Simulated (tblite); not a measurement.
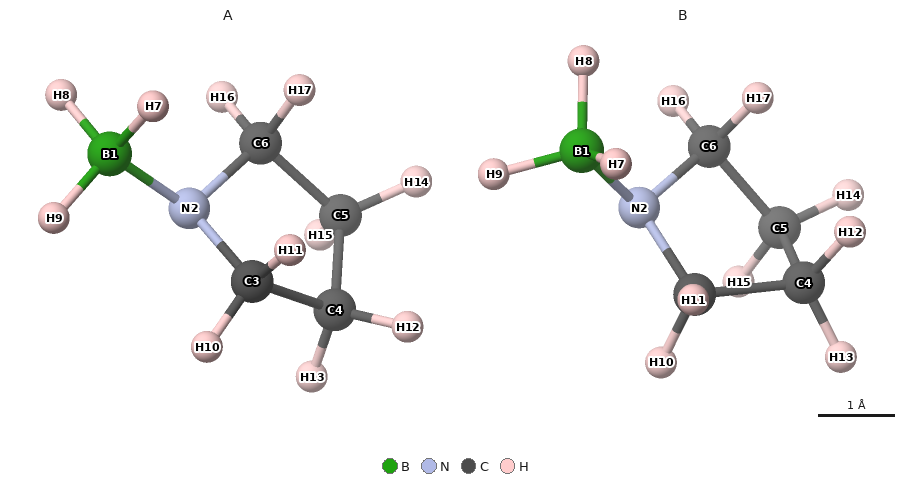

Two geometries of C4H11BN (charge −1), drawn at one scale. One is the start of a relaxation, the other its converged end. Style: ball-and-stick. Shown from a free direction.

Method: GFN2-xTB geometry optimisation, gas phase in tblite. 

### Which one is relaxed?

Structure A is the relaxed one. After 117 geometry steps the energy has fallen by 11.1 kcal/mol. H12 moves most after the best rigid fit: 1.33 Å. By element the largest moves are H 1.33 Å, C 0.50 Å, B 0.27 Å, N 0.08 Å. Near-neighbour distances that change, for instance: B1–H7 1.178 → 1.242 Å, C3–H10 1.123 → 1.094 Å, B1–N2 1.530 → 1.555 Å, N2–C3 1.455 → 1.432 Å. Bond angles that change, for instance: H14–C5–H15 114.4° → 108.1°, H10–C3–H11 113.5° → 107.3°, C4–C3–H10 106.7° → 112.8°. Among other motions, torsion angles change about C3–C4 by about 60°, C4–C5 by about 50°, N2–C3 by about 45°. Cost: 0.49 s on 1 thread of Intel(R) Xeon(R) Platinum 8488C, with other jobs on the host.
